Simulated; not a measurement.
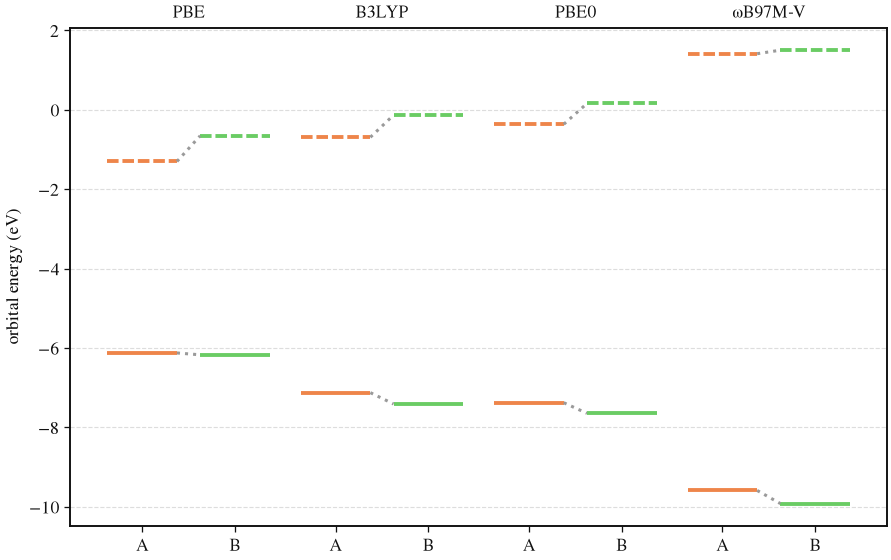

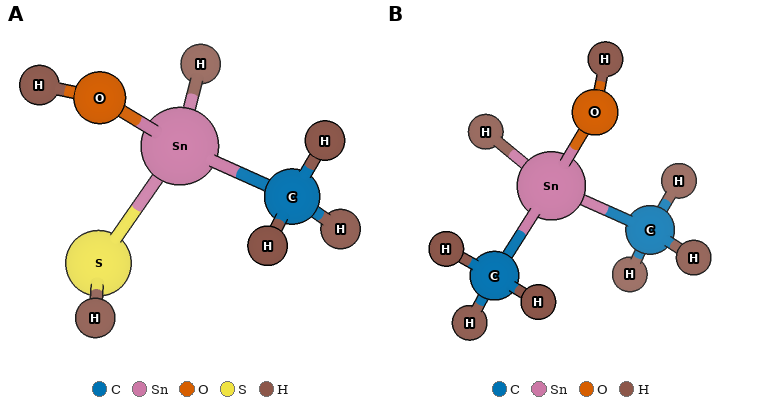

One change: A, CH₆OSSn (SMILES [CH3][Sn@H]([OH])[SH]), becomes B, C₂H₈OSn (SMILES [CH3][SnH]([CH3])[OH]). SH on Sn is replaced by CH₃. HOMO (solid) and LUMO (dashed) computed in def2-TZVPP at PBE0-D4/def2-TZVP geometries, both minima by their frequencies, gas phase. Empty levels above zero depend strongly on the basis.

**What does the change do to HOMO and LUMO?**

PBE: the HOMO falls by 0.05 eV, the LUMO rises by 0.65 eV, and the separation goes from 4.82 to 5.52 eV. B3LYP: the HOMO falls by 0.29 eV, the LUMO rises by 0.56 eV, and the separation goes from 6.43 to 7.28 eV. PBE0: the HOMO falls by 0.27 eV, the LUMO rises by 0.52 eV, and the separation goes from 7.01 to 7.80 eV. ωB97M-V: the HOMO falls by 0.33 eV, the LUMO rises by 0.09 eV, and the separation goes from 11.00 to 11.42 eV.

**Do the functionals agree on the effect?**

They agree on the direction for both levels; the HOMO shift lies between −0.33 and −0.05 eV and the LUMO shift between 0.09 and 0.65 eV, while the separations themselves differ by up to 6.2 eV between functionals.

Caveats: core potentials past krypton; spin-orbit coupling is left out, and with Sn it can shift these values.
